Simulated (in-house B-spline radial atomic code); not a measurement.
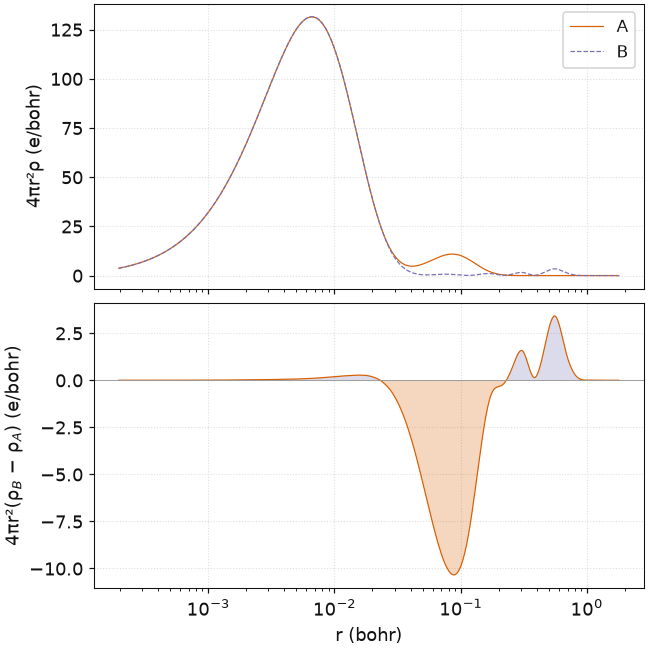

The No⁹⁹⁺ ion was computed in two configurations: [He] 3d1 (open shells shared over both j by 2j + 1); [He] 6p1 (open shells shared over both j by 2j + 1). Method: Dirac-Hartree-Fock, average of configuration, Fermi nucleus, basis-set limit; computed with an in-house B-spline radial code.

The plot shows both radial densities and the radial density of run B less that of run A; on the logarithmic r axis, areas aren't charges.

**Which run is A and which is B? Where does the charge move?**

A is [He] 3d1 (open shells shared over both j by 2j + 1); B is [He] 6p1 (open shells shared over both j by 2j + 1). B holds 0.90 electrons more than A where the difference is positive (most at r = 0.55 bohr) and 0.90 electrons fewer where it is negative (most at r = 0.088 bohr), with no net change. The energy of B less that of A is 11.54 keV.

Timing: of two timed runs behind this, the shorter took 0.18 s of wall time and the longer 0.2 s, on one thread (processor not recorded).
